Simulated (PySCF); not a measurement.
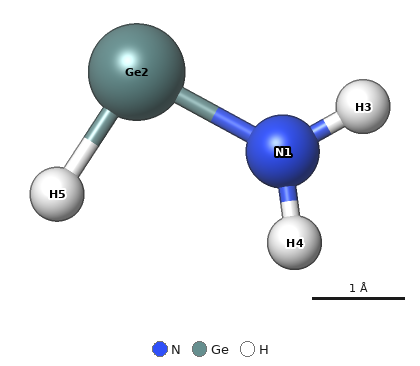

The structure as given in the input (ball-and-stick view, seen on its broad side; atoms are numbered from 1 in the order of the input). Sticks mark near contacts.

## Single-point calculation of GeNH3

- system: GeNH3
- method: NEVPT2/def2-SVP, RHF, sfX2C (PySCF 2.14.0)

The geometry was optimised with HF/cc-pVDZ-PP. Figures and captions count atoms from 1; the log counts them from 0 in places.

## The program's output
```
PySCF version 2.14.0

[INPUT] num. atoms = 5
[INPUT] num. electrons = 42
[INPUT] charge = 0
[INPUT] spin (= nelec alpha-beta = 2S) = 0
[INPUT] symmetry False subgroup None
[INPUT] Mole.unit = angstrom
[INPUT] Symbol           X                Y                Z      unit          X                Y                Z       unit  Magmom
[INPUT]  1 N     -0.083554000000  -0.607613000000   0.131968000000 AA   -0.157894176612  -1.148222159725   0.249383377207 Bohr   0.0
[INPUT]  2 Ge     0.939562000000   0.875421000000   0.314604000000 AA    1.775514857049   1.654305933693   0.594515397693 Bohr   0.0
[INPUT]  3 H      0.176600000000  -1.486187000000   0.538788000000 AA    0.333725633598  -2.808486399889   1.018161759202 Bohr   0.0
[INPUT]  4 H     -0.951115000000  -0.668094000000  -0.366395000000 AA   -1.797346862966  -1.262514685465  -0.692386203410 Bohr   0.0
[INPUT]  5 H     -0.037795000000   1.801375000000  -0.532208000000 AA   -0.071422198878   3.404105397638  -1.005727361303 Bohr   0.0

nuclear repulsion = 99.1246380471383
number of shells = 27
number of NR pGTOs = 119
number of NR cGTOs = 61
basis = def2-svp
ecp = {}

******** <class 'pyscf.df.df_jk.DFsfX2C1eRHF'> ********
method = DFsfX2C1eRHF
initial guess = minao
damping factor = 0
level_shift factor = 0
DIIS = <class 'pyscf.scf.diis.CDIIS'>
diis_start_cycle = 1
diis_space = 8
diis_damp = 0
SCF conv_tol = 1e-09
SCF conv_tol_grad = None
SCF max_cycles = 50
direct_scf = False

******** <class 'pyscf.x2c.sfx2c1e.SpinFreeX2CHelper'> ********
approx = 1e
xuncontract = 1
Set gradient conv threshold to 3.16228e-05
Initial guess from minao.
******** <class 'pyscf.df.df.DF'> ********
auxbasis = def2-universal-jkfit
init E= -2147.61890251425
  HOMO = -0.221530361244528  LUMO = -0.0241625348750065  gap/eV = 5.37065
cycle= 1 E= -2148.38836000498  delta_E= -0.769  |g|= 0.217  |ddm|= 2.01
  HOMO = -0.328387964782938  LUMO = 0.0557721537791478  gap/eV = 10.45353
cycle= 2 E= -2148.40362016257  delta_E= -0.0153  |g|= 0.0788  |ddm|= 0.324
  HOMO = -0.326989634920984  LUMO = 0.0575260085612395  gap/eV = 10.46320
cycle= 3 E= -2148.40537147598  delta_E= -0.00175  |g|= 0.0393  |ddm|= 0.104
  HOMO = -0.327149735812573  LUMO = 0.060112801065078  gap/eV = 10.53795
cycle= 4 E= -2148.40580836267  delta_E= -0.000437  |g|= 0.00434  |ddm|= 0.0561
  HOMO = -0.327089301262252  LUMO = 0.0601276887502933  gap/eV = 10.53671
cycle= 5 E= -2148.4058287879  delta_E= -2.04e-05  |g|= 0.00169  |ddm|= 0.0179
  HOMO = -0.327245077446388  LUMO = 0.0599436459202658  gap/eV = 10.53594
cycle= 6 E= -2148.4058319409  delta_E= -3.15e-06  |g|= 0.000585  |ddm|= 0.00639
  HOMO = -0.327202731290054  LUMO = 0.0599693947533595  gap/eV = 10.53549
cycle= 7 E= -2148.40583235513  delta_E= -4.14e-07  |g|= 0.000164  |ddm|= 0.00213
  HOMO = -0.327217030765219  LUMO = 0.0599508499818424  gap/eV = 10.53537
cycle= 8 E= -2148.4058323711  delta_E= -1.6e-08  |g|= 6.82e-05  |ddm|= 0.000327
  HOMO = -0.327217938819751  LUMO = 0.0599488697507899  gap/eV = 10.53535
cycle= 9 E= -2148.40583237387  delta_E= -2.77e-09  |g|= 9.33e-06  |ddm|= 0.000172
  HOMO = -0.327217272318512  LUMO = 0.0599496560686239  gap/eV = 10.53535
cycle= 10 E= -2148.40583237396  delta_E= -8.82e-11  |g|= 1.66e-06  |ddm|= 3.84e-05
  HOMO = -0.3272174909832  LUMO = 0.0599495650022219  gap/eV = 10.53535
```

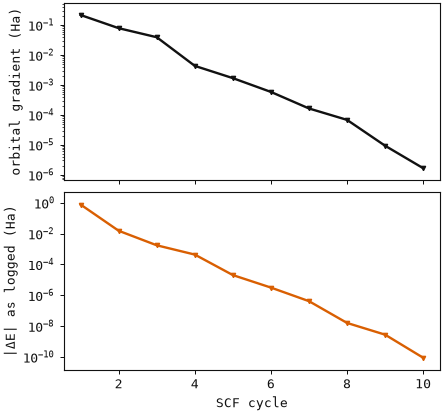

Convergence of the self-consistent field: orbital gradient and size of the energy change against the SCF cycle. The residual falls at every step.

```
Extra cycle  E= -2148.40583237396  delta_E= -1.36e-12  |g|= 6.78e-07  |ddm|= 4.32e-06
converged SCF energy = -2148.40583237396

******** <class 'pyscf.mcscf.df.DFCASSCF'> ********
CAS (1e+1e, 2o), ncore = 20, nvir = 39
max_cycle_macro = 50
max_cycle_micro = 4
conv_tol = 1e-07
conv_tol_grad = None
orbital rotation max_stepsize = 0.02
orbital rotation threshold for CI restart = 0.01
augmented hessian ah_max_cycle = 30
augmented hessian ah_conv_tol = 1e-12
augmented hessian ah_linear dependence = 1e-14
augmented hessian ah_level shift = 1e-08
augmented hessian ah_start_tol = 2.5
augmented hessian ah_start_cycle = 3
augmented hessian ah_grad_trust_region = 3
kf_trust_region = 3
kf_interval = 4
ci_response_space = 4
ci_grad_trust_region = 3
with_dep4 0
natorb = True
canonicalization = True
sorting_mo_energy = False
ao2mo_level = 2
internal_rotation = False
******** <class 'pyscf.fci.addons.SpinPenaltyFCISolver'> ********
max. cycles = 50
conv_tol = 1e-08
davidson only = True
linear dependence = 1e-12
level shift = 0.001
max iter space = 12
nroots = 1
pspace_size = 400
spin = None
DFCASCI/DFCASSCF: density fitting for JK matrix and 2e integral transformation
CASCI E = -2148.40845657334  S^2 = 0.0000000
Set conv_tol_grad to 0.000316228
macro iter   1 ( 21 JK    4 micro), CASSCF E = -2148.41881498824  dE = -1.03584149e-02  S^2 = 0.0000000
               |grad[o]|=0.00993  |grad[c]|=0.0186  |ddm|=0.0353  |maxRot[o]|= 0.31
macro iter   2 ( 18 JK    4 micro), CASSCF E = -2148.42076670613  dE = -1.95171789e-03  S^2 = 0.0000000
               |grad[o]|=0.0139  |grad[c]|=0.00339  |ddm|=0.00196  |maxRot[o]|=0.122
macro iter   3 ( 11 JK    4 micro), CASSCF E = -2148.42092893830  dE = -1.62232167e-04  S^2 = 0.0000000
               |grad[o]|=0.00368  |grad[c]|=0.00166  |ddm|=0.00117  |maxRot[o]|=0.0504
macro iter   4 (  6 JK    2 micro), CASSCF E = -2148.42093433586  dE = -5.39756684e-06  S^2 = 0.0000000
               |grad[o]|=0.00106  |grad[c]|=7.83e-05  |ddm|=0.000295  |maxRot[o]|=0.0107
macro iter   5 (  3 JK    1 micro), CASSCF E = -2148.42093433939  dE = -3.52520146e-09  S^2 = 0.0000000
               |grad[o]|=4.59e-05  |grad[c]|=7.28e-06  |ddm|=1.02e-05  |maxRot[o]|=0.000182
1-step CASSCF converged in   5 macro ( 59 JK  15 micro) steps
CASSCF canonicalization
Natural occ [1.9504522 0.0495478]
Natural orbital (expansion on meta-Lowdin AOs) in CAS space
               #1        #2
0 N 1s           0.00058  -0.00000
0 N 2s          -0.07716   0.00001
0 N 3s          -0.00786   0.00000
0 N 2px          0.04797  -0.13827
0 N 2py          0.05703   0.06675
0 N 2pz          0.01215   0.23259
0 N 3px         -0.01092   0.05023
0 N 3py         -0.01106  -0.02425
0 N 3pz         -0.00332  -0.08449
0 N 3dxy         0.00293   0.00541
0 N 3dyz         0.00354  -0.01094
0 N 3dz^2        0.00096   0.00118
0 N 3dxz        -0.00108  -0.00463
0 N 3dx2-y2      0.00292   0.00571
1 Ge 1s         -0.00013   0.00000
1 Ge 2s          0.00039  -0.00000
1 Ge 3s          0.02037   0.00000
1 Ge 4s          0.78718  -0.00000
1 Ge 5s          0.03921   0.00000
1 Ge 2px        -0.00033   0.00016
1 Ge 2py        -0.00012  -0.00008
1 Ge 2pz        -0.00016  -0.00026
1 Ge 3px        -0.00023   0.00063
1 Ge 3py        -0.00037  -0.00031
1 Ge 3pz        -0.00003  -0.00107
1 Ge 4px         0.51424  -0.42754
1 Ge 4py         0.09531   0.20640
1 Ge 4pz         0.27837   0.71914
1 Ge 5px         0.00608   0.08544
1 Ge 5py        -0.01091  -0.04125
1 Ge 5pz         0.00675  -0.14372
1 Ge 3dxy       -0.01046   0.00130
1 Ge 3dyz        0.02356  -0.00134
1 Ge 3dz^2       0.03357   0.00196
1 Ge 3dxz       -0.04265   0.00043
1 Ge 3dx2-y2     0.01347  -0.00017
1 Ge 4dxy       -0.00983   0.03245
1 Ge 4dyz        0.01092   0.08194
1 Ge 4dz^2       0.01955   0.19705
1 Ge 4dxz       -0.02193   0.14752
1 Ge 4dx2-y2     0.00838  -0.14206
1 Ge 5dxy       -0.00571   0.02760
1 Ge 5dyz        0.00979   0.05692
1 Ge 5dz^2       0.01501   0.15115
1 Ge 5dxz       -0.01812   0.11029
1 Ge 5dx2-y2     0.00635  -0.10556
2 H 1s           0.00472  -0.00000
2 H 2s           0.00734   0.00000
2 H 2px         -0.00287   0.00129
2 H 2py         -0.00280  -0.00062
2 H 2pz         -0.00090  -0.00218
3 H 1s           0.07028  -0.00000
3 H 2s           0.01723  -0.00000
3 H 2px          0.00014   0.00195
3 H 2py         -0.00487  -0.00094
3 H 2pz          0.00148  -0.00329
4 H 1s          -0.06211  -0.00000
4 H 2s          -0.01699  -0.00000
4 H 2px          0.00188   0.01511
4 H 2py         -0.00042  -0.00730
4 H 2pz          0.00124  -0.02542
<CAS-nat-orb|mo-hf>  21     21       0.87785053
<CAS-nat-orb|mo-hf>  22     22       0.87032663
CASSCF energy = -2148.42093433939
CASCI E = -2148.42093433939  E(CI) = -1.23990285148193  S^2 = 0.0000000

******** <class 'pyscf.mrpt.nevpt2.NEVPT'> ********
NEVPT2 (1e+1e, 2o), ncore = 20, nvir = 39
root = 0
Natural occ [1.9504522 0.0495478]
Natural orbital (expansion on meta-Lowdin AOs) in CAS space
               #1        #2
0 N 1s           0.00058  -0.00000
0 N 2s          -0.07716   0.00001
0 N 3s          -0.00786   0.00000
0 N 2px          0.04797  -0.13827
0 N 2py          0.05703   0.06675
0 N 2pz          0.01215   0.23259
0 N 3px         -0.01092   0.05023
0 N 3py         -0.01106  -0.02425
0 N 3pz         -0.00332  -0.08449
0 N 3dxy         0.00293   0.00541
0 N 3dyz         0.00354  -0.01094
0 N 3dz^2        0.00096   0.00118
0 N 3dxz        -0.00108  -0.00463
0 N 3dx2-y2      0.00292   0.00571
1 Ge 1s         -0.00013   0.00000
1 Ge 2s          0.00039  -0.00000
1 Ge 3s          0.02037   0.00000
1 Ge 4s          0.78718  -0.00000
1 Ge 5s          0.03921   0.00000
1 Ge 2px        -0.00033   0.00016
1 Ge 2py        -0.00012  -0.00008
1 Ge 2pz        -0.00016  -0.00026
1 Ge 3px        -0.00023   0.00063
1 Ge 3py        -0.00037  -0.00031
1 Ge 3pz        -0.00003  -0.00107
1 Ge 4px         0.51424  -0.42754
1 Ge 4py         0.09531   0.20640
1 Ge 4pz         0.27837   0.71914
1 Ge 5px         0.00608   0.08544
1 Ge 5py        -0.01091  -0.04125
1 Ge 5pz         0.00675  -0.14372
1 Ge 3dxy       -0.01046   0.00130
1 Ge 3dyz        0.02356  -0.00134
1 Ge 3dz^2       0.03357   0.00196
1 Ge 3dxz       -0.04265   0.00043
1 Ge 3dx2-y2     0.01347  -0.00017
1 Ge 4dxy       -0.00983   0.03245
1 Ge 4dyz        0.01092   0.08194
1 Ge 4dz^2       0.01955   0.19705
1 Ge 4dxz       -0.02193   0.14752
1 Ge 4dx2-y2     0.00838  -0.14206
1 Ge 5dxy       -0.00571   0.02760
1 Ge 5dyz        0.00979   0.05692
1 Ge 5dz^2       0.01501   0.15115
1 Ge 5dxz       -0.01812   0.11029
1 Ge 5dx2-y2     0.00635  -0.10556
2 H 1s           0.00472  -0.00000
2 H 2s           0.00734   0.00000
2 H 2px         -0.00287   0.00129
2 H 2py         -0.00280  -0.00062
2 H 2pz         -0.00090  -0.00218
3 H 1s           0.07028  -0.00000
3 H 2s           0.01723  -0.00000
3 H 2px          0.00014   0.00195
3 H 2py         -0.00487  -0.00094
3 H 2pz          0.00148  -0.00329
4 H 1s          -0.06211  -0.00000
4 H 2s          -0.01699  -0.00000
4 H 2px          0.00188   0.01511
4 H 2py         -0.00042  -0.00730
4 H 2pz          0.00124  -0.02542
<CAS-nat-orb|mo-hf>  21     21       0.87785053
<CAS-nat-orb|mo-hf>  22     22       0.87032663
Using density fitting integrals for NEVPT2
Sr    (-1)',   E = -0.00000000001173
Si    (+1)',   E = 0.00000000000298
Sijrs (0)  ,   E = -0.36064133127307
Sijr  (+1) ,   E = -0.01966514014890
Srsi  (-1) ,   E = -0.01887235937182
Srs   (-2) ,   E = -0.00769668437263
Sij   (+2) ,   E = -0.00070337041243
Sir   (0)' ,   E = -0.00663489448704
Nevpt2 Energy = -0.414213780074631
total energy: -2148.83514812 hartree
**** SCF Summaries ****
Total Energy =                       -2148.405832373956855
Nuclear Repulsion Energy =              99.124638047138305
One-electron Energy =                -3187.463912867662657
Two-electron Energy =                  939.933442446567369
Two-electron Coulomb Energy =         1025.180842352067657
DFT Exchange-Correlation Energy =      -85.247399905500288
HOMO-LUMO gap [eV] =                    10.535352214646279
**** MO energy ****
MO #1   energy= -409.911287468217  occ= 2
MO #2   energy= -53.3832496835677  occ= 2
MO #3   energy= -46.7515573528418  occ= 2
MO #4   energy= -46.7499035365047  occ= 2
MO #5   energy= -46.7493060105127  occ= 2
MO #6   energy= -15.5588961346158  occ= 2
MO #7   energy= -7.35110042103187  occ= 2
MO #8   energy= -5.22171223286394  occ= 2
MO #9   energy= -5.21709148387488  occ= 2
MO #10  energy= -5.21334437553621  occ= 2
MO #11  energy= -1.6076374056855   occ= 2
MO #12  energy= -1.60476167157921  occ= 2
MO #13  energy= -1.60028194144     occ= 2
MO #14  energy= -1.59999895734618  occ= 2
MO #15  energy= -1.59373973202958  occ= 2
MO #16  energy= -1.11373425464687  occ= 2
MO #17  energy= -0.687799188026834 occ= 2
MO #18  energy= -0.658657350006409 occ= 2
MO #19  energy= -0.484339603049753 occ= 2
MO #20  energy= -0.412895653692062 occ= 2
MO #21  energy= -0.3272174909832   occ= 2
MO #22  energy= 0.0599495650022219 occ= 0
MO #23  energy= 0.144051960176895  occ= 0
MO #24  energy= 0.214941538265087  occ= 0
MO #25  energy= 0.253916168765149  occ= 0
MO #26  energy= 0.259571412212784  occ= 0
MO #27  energy= 0.288783235186825  occ= 0
MO #28  energy= 0.48520910651834   occ= 0
MO #29  energy= 0.525319150050474  occ= 0
MO #30  energy= 0.547452199553378  occ= 0
MO #31  energy= 0.571672122814467  occ= 0
MO #32  energy= 0.575572543154285  occ= 0
MO #33  energy= 0.655097232536508  occ= 0
MO #34  energy= 0.678759553654351  occ= 0
MO #35  energy= 0.819179743778117  occ= 0
MO #36  energy= 0.85443163073813   occ= 0
MO #37  energy= 0.958769154826447  occ= 0
MO #38  energy= 1.01083629801913   occ= 0
MO #39  energy= 1.05862209254844   occ= 0
MO #40  energy= 1.12265480246695   occ= 0
MO #41  energy= 1.20480029299298   occ= 0
MO #42  energy= 1.27293481956547   occ= 0
MO #43  energy= 1.53941835466794   occ= 0
MO #44  energy= 1.82533143873332   occ= 0
MO #45  energy= 1.87618408887624   occ= 0
MO #46  energy= 1.90994170186063   occ= 0
MO #47  energy= 2.01274278037613   occ= 0
MO #48  energy= 2.11887269250737   occ= 0
MO #49  energy= 2.18164134904321   occ= 0
MO #50  energy= 2.47099884241191   occ= 0
MO #51  energy= 2.50359356363163   occ= 0
MO #52  energy= 2.76432350057519   occ= 0
MO #53  energy= 2.7671072176597    occ= 0
MO #54  energy= 2.78915906546482   occ= 0
MO #55  energy= 2.82584126595226   occ= 0
MO #56  energy= 2.88499535765602   occ= 0
MO #57  energy= 2.94378625472115   occ= 0
MO #58  energy= 2.95072943384402   occ= 0
MO #59  energy= 3.28106709322412   occ= 0
MO #60  energy= 3.50297352477742   occ= 0
MO #61  energy= 3.70163933646633   occ= 0
 ** Mulliken pop on meta-lowdin orthogonal AOs  **
 ** Mulliken pop  **
pop of  0 N 1s            1.99997
pop of  0 N 2s            1.31002
pop of  0 N 3s            0.00274
pop of  0 N 2px           1.37948
pop of  0 N 2py           1.33424
pop of  0 N 2pz           1.57335
pop of  0 N 3px           0.00653
pop of  0 N 3py           0.00297
pop of  0 N 3pz           0.01524
pop of  0 N 3dxy          0.00071
pop of  0 N 3dyz          0.00089
pop of  0 N 3dz^2         0.00045
pop of  0 N 3dxz          0.00141
pop of  0 N 3dx2-y2       0.00158
pop of  1 Ge 1s           2.00000
pop of  1 Ge 2s           2.00000
pop of  1 Ge 3s           1.99991
pop of  1 Ge 4s           1.64911
pop of  1 Ge 5s           0.00798
pop of  1 Ge 2px          2.00000
pop of  1 Ge 2py          2.00000
pop of  1 Ge 2pz          2.00000
pop of  1 Ge 3px          1.99999
pop of  1 Ge 3py          1.99999
pop of  1 Ge 3pz          1.99999
pop of  1 Ge 4px          0.90605
pop of  1 Ge 4py          0.54283
pop of  1 Ge 4pz          0.49941
pop of  1 Ge 5px          0.00212
pop of  1 Ge 5py          0.00746
pop of  1 Ge 5pz          0.00120
pop of  1 Ge 3dxy         1.99967
pop of  1 Ge 3dyz         1.99989
pop of  1 Ge 3dz^2        1.99988
pop of  1 Ge 3dxz         1.99990
pop of  1 Ge 3dx2-y2      1.99990
pop of  1 Ge 4dxy         0.00612
pop of  1 Ge 4dyz         0.00436
pop of  1 Ge 4dz^2        0.00172
pop of  1 Ge 4dxz         0.00329
pop of  1 Ge 4dx2-y2      0.00172
pop of  1 Ge 5dxy         0.00153
pop of  1 Ge 5dyz         0.00255
pop of  1 Ge 5dz^2        0.00073
pop of  1 Ge 5dxz         0.00203
pop of  1 Ge 5dx2-y2      0.00099
pop of  2 H 1s            0.77640
pop of  2 H 2s            0.01069
pop of  2 H 2px           0.00053
pop of  2 H 2py           0.00158
pop of  2 H 2pz           0.00128
pop of  3 H 1s            0.77470
pop of  3 H 2s            0.01141
pop of  3 H 2px           0.00174
pop of  3 H 2py           0.00020
pop of  3 H 2pz           0.00140
pop of  4 H 1s            1.14615
pop of  4 H 2s            0.00121
pop of  4 H 2px           0.00113
pop of  4 H 2py           0.00088
pop of  4 H 2pz           0.00081
 ** Mulliken atomic charges  **
charge of    0N =     -0.62957
charge of    1Ge =      0.35967
charge of    2H =      0.20952
charge of    3H =      0.21054
charge of    4H =     -0.15016
Dipole moment(X, Y, Z, Debye): -0.81447, -1.20894, -0.13712
```

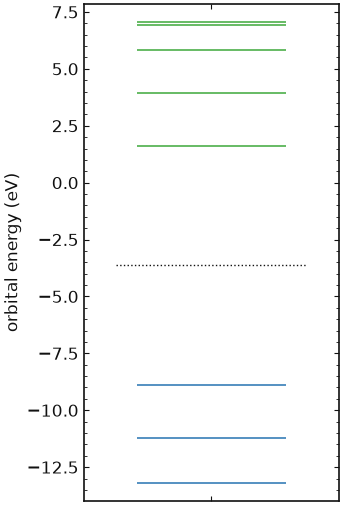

Orbital energies near the frontier (SCF reference); the dotted line parts filled from empty levels, and levels within 0.02 eV of each other stand side by side. Highest filled −8.90 eV, lowest empty 1.63 eV, 10.53 eV apart.

This output came from the following input.

## The input (run.py)
```python
# [NH2][GeH]
from pyscf import gto, mcscf, mrpt

mol = gto.M(
    atom='''
N   -0.083554  -0.607613   0.131968
Ge   0.939562   0.875421   0.314604
H    0.176600  -1.486187   0.538788
H   -0.951115  -0.668094  -0.366395
H   -0.037795   1.801375  -0.532208
''',
    max_memory=1860,
    basis='def2-svp',
    verbose=4,
    spin=0,
)

calc0 = mol.RHF()
calc0 = calc0.x2c()
calc0 = calc0.density_fit(auxbasis='def2-universal-jkfit')
calc0.kernel()

cas = mcscf.CASSCF(calc0, 2, 2)
cas.fix_spin_(ss=0.0)
cas.natorb = True
cas.kernel()
e_pt2 = mrpt.NEVPT(cas).kernel()
e_final = cas.e_tot + e_pt2
print(f'total energy: {e_final:.8f} hartree')
calc0.analyze()
```

Launch command:
```bash
OMP_NUM_THREADS=1 python run.py
```

## Summary

| quantity | value |
| --- | --- |
| outcome | converged |
| total energy | −2148.835148 hartree |
| SCF energy | −2148.405832 hartree |
| correlation energy | −0.429316 hartree |
| basis functions | 61 |
| HOMO of the SCF reference | −8.90 eV |
| LUMO of the SCF reference | 1.63 eV |
| hardware | 1 thread of Intel Xeon @ 2.70GHz, 189 GiB of memory available, shared host |
| wall time | 10 s |
| peak memory | 0.16 GiB |
